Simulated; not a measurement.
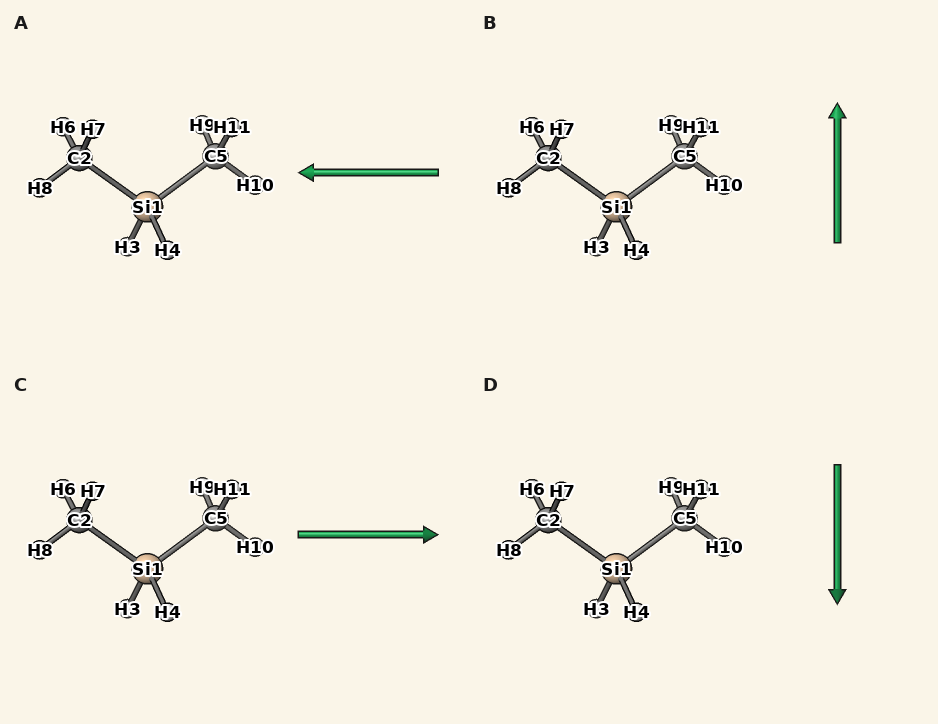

The same molecule four times, each with an arrow. Computed geometry: PBE0-D4/def2-TZVP optimisation. Level of theory: RKS PBE0-D4/def2-TZVP.

> Which arrow points along the dipole moment, from the negative to the positive end?

B. The dipole moment is 0.81 D; it points from the side of H3, H4 to the side of H6, H7, H9, H11 (the outermost atoms at the two ends).

Cost: the PBE0-D4/def2-TZVP vibrational analysis behind this (11 atoms in its input) took 33 s of wall time on 8 threads of Arm Neoverse V2. The host was shared, so the time is rough. The program was a development build.
